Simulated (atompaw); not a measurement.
# Pseudopotential generation for W

Tungsten (W, Z = 74), core [Xe] 4f14, reference valence 5d4 6s2 6p0, valence charge 6. Level asked for: PAW (atompaw) potential, PBE, scalar-relativistic, made with atompaw 4.2.0.5.

**Input**
```
W 74
GGA-PBE scalarrelativistic loggrid 2001 logderivrange -2 5 176
6 6 5 4 0 0
6 1 0
5 2 4
0 0 0
c
c
c
c
c
v
c
c
c
c
v
c
c
v
c
2
3.00 2.65 2.80 2.90
y
1.3
n
y
0.7
n
y
0.35
n
custom polynom vanderbiltortho besselshape
3 0 troulliermartins
3.00
3.00
2.85
3.00
3.00
2.70
```

The lines that ask for output files, and the closing END, are left off the end of the input.

Hardware: 1 CPU thread, shared host.

Command:
```bash
atompaw < W.input > W.log
```

**Log**
```
 Completed calculations for W (AE)

 Exchange-correlation type: GGA, Perdew-Burke-Ernzerhof

 Radial integration grid is logarithmic
 r0 =   9.2376146E-05 h =   6.8358348E-03   n =      2001 rmax =   8.0000000E+01

 Scalar relativistic calculation

 AEatom converged in  45 iterations
   nz     =  74.00
   delta  =       2.139774971030E-14

 All Electron Orbital energies:
  n  l      occupancy      energy
  1  0      2.0000000E+00 -5.1080332E+03
  2  0      2.0000000E+00 -8.8162503E+02
  3  0      2.0000000E+00 -2.0304446E+02
  4  0      2.0000000E+00 -4.1888081E+01
  5  0      2.0000000E+00 -5.8117821E+00
  6  0      2.0000000E+00 -4.1990118E-01
  2  1      6.0000000E+00 -7.7093738E+02
  3  1      6.0000000E+00 -1.7027152E+02
  4  1      6.0000000E+00 -3.1140205E+01
  5  1      6.0000000E+00 -3.1752986E+00
  6  1      0.0000000E+00 -1.0004376E-01
  3  2      1.0000000E+01 -1.3260473E+02
  4  2      1.0000000E+01 -1.7524289E+01
  5  2      4.0000000E+00 -3.2929849E-01
  4  3      1.4000000E+01 -2.4406542E+00

 Total energy
   Total                    :   -32285.02749805250642

 ---
 Completed calculations for W (SC)

 Exchange-correlation type: GGA, Perdew-Burke-Ernzerhof

 Radial integration grid is logarithmic
 r0 =   9.2376146E-05 h =   6.8358348E-03   n =      2001 rmax =   8.0000000E+01

 Scalar relativistic calculation

 SCatom converged in   4 iterations
   nz     =  74.00
   delta  =       1.661784381599E-14

 Valence Electron Orbital energies:
  n  l      occupancy      energy
   6  0      2.0000000E+00 -4.1990118E-01
   6  1      0.0000000E+00 -1.0004376E-01
   5  2      4.0000000E+00 -3.2929850E-01

 Total energy
   Total                    :   -32285.02749806418433
   Valence                  :     -654.35083996436913

 PAW parameters:
       lmax =            2
         rc =    3.0065594024247702
        irc =         1521
   rc_shape =    2.6584608306728525
    rc_vloc =    2.8078971211369610
    rc_core =    2.9055308988526432
   Vloc: Norm-conserving Troullier-Martins with l= 3;e=   0.0000E+00
   Projector type: polynomial pseudization + Vanderbilt ortho.
   Bessel compensation charge shape zeroed at   2.6585E+00

 Number of basis functions     6
 No.   n  nodes  l      Energy         Cp coeff         Occ
  1    6    5    0   -0.4199012E+00  0.5375859E+02  0.2000000E+01
  2  999    6    0    0.1300000E+01  0.2237544E+00  0.0000000E+00
  3    6    4    1   -0.1000438E+00 -0.3149209E+04  0.0000000E+00
  4  999    5    1    0.7000000E+00 -0.1460912E+03  0.0000000E+00
  5    5    2    2   -0.3292985E+00 -0.8496643E+01  0.4000000E+01
  6  999    3    2    0.3500000E+00 -0.1173112E+01  0.0000000E+00

 Eigenvalues of overlap operator (in the basis of projectors):
    1       -2.75126873E-03
    2        4.50734194E-01
    3        2.33449135E+00
    4        1.80930374E+01
    5        9.92289563E+01
    6        2.56978667E+06

The overlap operator has at least one negative eigenvalue!
It might be not positive definite...
Program is stopping.
This probably means that your projectors are too similar
or that your PAW basis is incomplete.
Advice: try to change your input parameters (f.i. : reference energies).
```

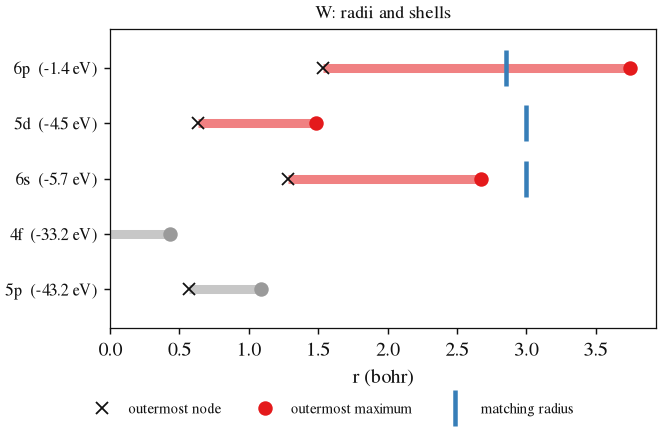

*Outer shells of the all-electron reference atom: each bar runs from the outermost node (or the nucleus) to the outermost maximum of u(r); the tick is the radius chosen for the pseudo-wave. Shells without a tick have no pseudo-wave of their own. Levels, nodes and maxima are from ld1.x, scalar-relativistic.*

- Radii against the shells: 6s: 3.00 bohr, outside the maximum; 5d: 3.00 bohr, outside the maximum; 6p: 2.85 bohr, between node and maximum.

**What the run reported**

| quantity | value |
| --- | --- |
| outcome | ended with an error |
| wall time | 21 s |

**What went wrong**

The generator stopped with the message “atompaw: The overlap operator has at least one negative eigenvalue!”. In words: the overlap operator built from these waves and projectors is not positive definite.
